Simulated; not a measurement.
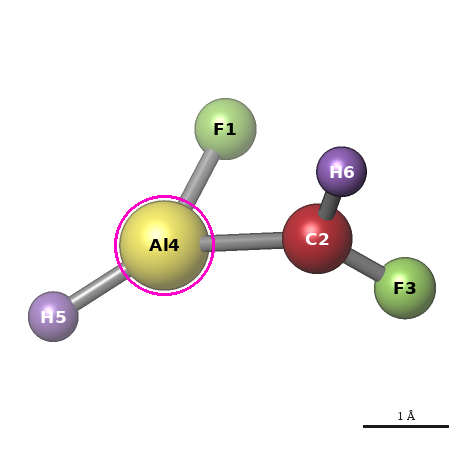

Orthographic view. Distant atoms are faded towards the background colour. Charge +1, singlet. The computed structure is the end point of a PBE-D4/def2-SVP optimisation. No frequency run is at hand to confirm it as a minimum.

### Name the neighbours of the circled atom.

The circled atom is Al4; it is bonded to F1, C2, H5.

### Which atom is nearest the viewer?

H6, 1.3 Å in front of the mean position.

### Which atom is farthest from the viewer?

F1, 1.1 Å behind the mean position.

Time and hardware: the calculation behind this (6 atoms in its input) needed 36 s of wall time on 2 threads of Intel Xeon Platinum 8488C. The host was shared, and the program was a development build.
